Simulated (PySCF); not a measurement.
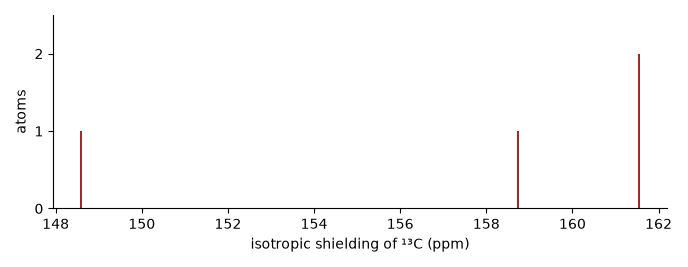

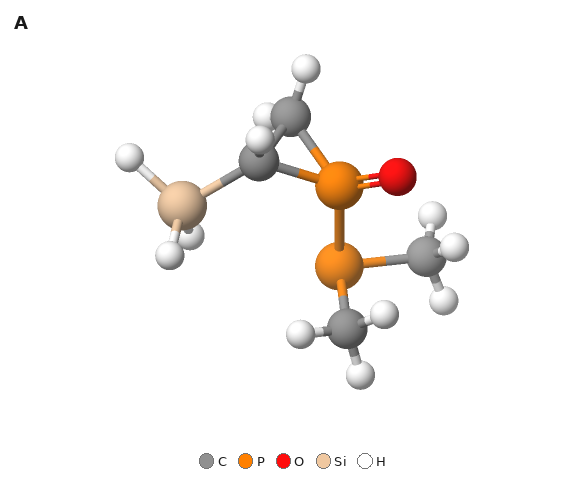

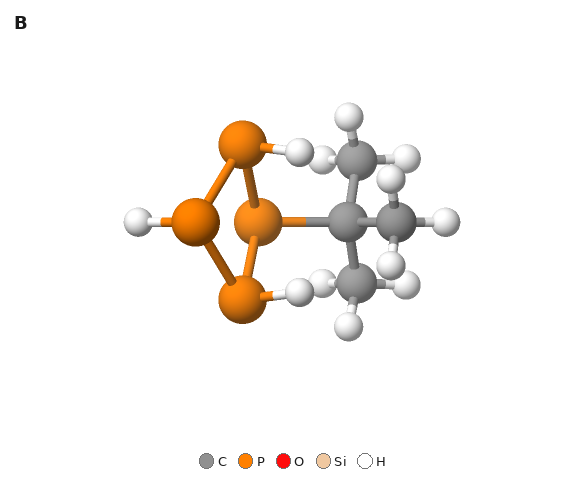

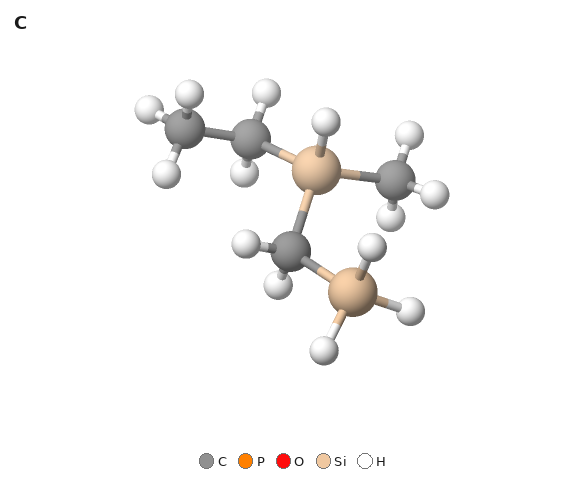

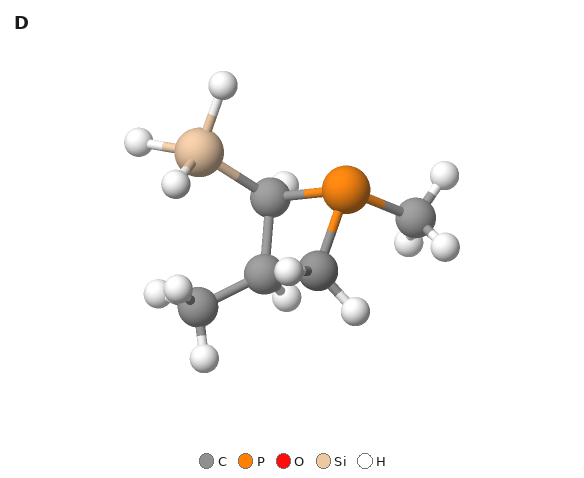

The sticks are computed shieldings of one of the molecules, for one fixed geometry (GFN2-xTB) with near-equal lines merged to their mean. Low shielding means a high chemical shift. Method: GIAO PBE0/pcSseg-1 NMR shielding, non-relativistic, gas phase (PySCF 2.14.0).

**Match the spectrum to a structure.**

B, `CC(C)(C)P1PPP1`. Its 4 C atoms give lines at 148.6, 158.7, 161.5 (2 atoms) ppm.

The geometry is semi-empirical. Around P, Si such bond lengths and angles can be off by a tenth of an ångström or more and by several degrees, and values that hang on the shape move with them.

Time and hardware: 4 timed runs behind this (PBE0/pcSseg-1 NMR shielding; inputs of 20 atoms) took 21 to 56 s of wall time each, on one thread of Arm Neoverse V2. The hosts were shared with other jobs.
